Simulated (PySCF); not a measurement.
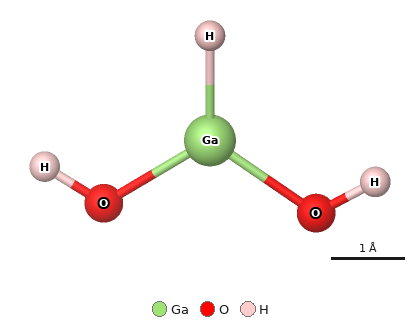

Figure 1. The structure (ball-and-stick view, seen at a tilt). Sticks mark near contacts. Bond lengths as drawn: Ga–H 1.56 Å, Ga–O 1.78 Å and H–O 0.96 Å.

# Frequency calculation of GaH₃O₂

The run: frequency calculation of GaH₃O₂. Method and program: RKS PBE0-D4/def2-TZVP, density fitting (PySCF 2.14.0).

The geometry comes from this level: PBE0-D4/def2-TZVP.

### The input
```python
import json, numpy as np
from pyscf import gto, scf, dft, mp, cc
EV, BOHR = 27.211386245988, 0.529177210903
mol = gto.M(atom="""
Ga -0.334165 -0.622577 0.590113
O 1.407299 -0.954115 0.460302
O -1.199794 -1.183883 -0.857356
H -1.010943 0.067369 1.809027
H 1.914430 -0.665646 1.221082
H -2.144731 -1.023472 -0.830417
""", basis="def2-tzvp", charge=0, spin=0, max_memory=8670, verbose=0)
def mean_field(mol, dm=None):
    mf = dft.RKS(mol, xc="pbe0").density_fit()
    mf.conv_tol = 1e-9; mf.grids.level = 4
    mf.kernel(dm0=dm)
    if not mf.converged: mf = mf.newton().run(mf.mo_coeff, mf.mo_occ)
    assert mf.converged
    return mf
def d4(mol):
    from pyscf.dispersion.dftd4 import DFTD4Dispersion
    real = gto.M(atom=[(mol.atom_pure_symbol(i), mol.atom_coord(i)) for i in range(6)], unit='B', charge=mol.charge, spin=None, basis='def2-svp', verbose=0)
    r = DFTD4Dispersion(real, xc="pbe0", atm=True).get_dispersion(grad=True); return r["energy"], r["gradient"]
def energy_and_gradient(mol, dm=None):
    mf = mean_field(mol, dm); e, g = d4(mol)
    return mf, (mf.e_tot + e) * EV, (mf.nuc_grad_method().kernel()[:6] + g) * EV / BOHR
out = {}
from pyscf.hessian import thermo
mf = mean_field(mol); n = mol.natm; h = mf.Hessian().kernel(); x0 = mol.atom_coords()
for i in range(n):
    for a in range(3):
        g = []
        for s in (1, -1):
            x = x0.copy(); x[i, a] += s * 0.005; g.append(d4(mol.set_geom_(x, unit='B', inplace=False))[1])
        h[i, :, a, :] += (g[0] - g[1]) / 0.01
for i in range(n): h[i, i] -= h[i].sum(0)  # translational sum rule: the analytic Hessian lacks the grid's response
w = thermo.harmonic_analysis(mol, h, imaginary_freq=False)['freq_wavenumber']; r = w[w > 0] * 1.239842e-4; T = [298.15, 498.15, 698.15, 898.15]
print("Vibrations: " + " ".join(f"{a:.2f}" for a in w) + f" cm⁻¹, zero-point energy {r.sum() / 2:.6f} eV")
A = [r.sum() / 2 + 8.617333e-5 * t * np.log(1 - np.exp(-r / 8.617333e-5 / t)).sum() for t in T]
out.update(energy=(mf.e_tot + d4(mol)[0]) * EV, converged=True, hessian=(h.transpose(0, 2, 1, 3).reshape(3 * n, -1) * EV / BOHR**2).round(5).tolist(), temperatures=T, free_energy=A)
out['s2'] = mf.spin_square()[0]; out['nelec'] = mol.nelec
print(f"Total energy {out['energy']:.6f} eV, <S^2> {out['s2']:.4f}")
json.dump(out, open("out.json", "w"), default=float)
```

Launch command:
```bash
OMP_NUM_THREADS=4 python run.py
```

### Log
```
Vibrations: 200.46 329.81 369.07 479.66 580.86 697.58 724.63 825.56 856.20 2011.36 3912.61 3913.97 cm⁻¹, zero-point energy 0.923792 eV
Total energy -56512.983867 eV, <S^2> 0.0000
```

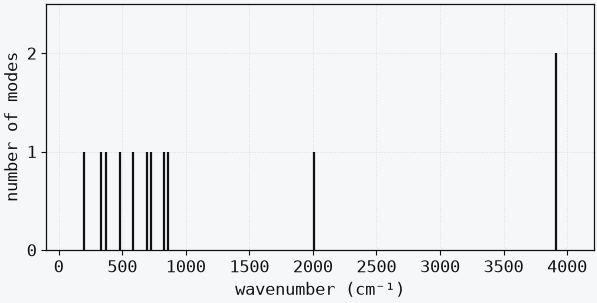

Figure 2. Harmonic vibrational wavenumbers from the force constants; neighbouring modes closer than 17 cm⁻¹ are counted in one stick. 12 modes from 200 to 3914 cm⁻¹, none imaginary.

### Key numbers

- outcome: converged
- total energy: −56512.9839 eV
- hardware: 4 threads of Arm Neoverse V2, 23 GiB of memory available, shared host
- wall time: 81 s (CPU time 4.9 min)
- peak memory: 1.7 GiB
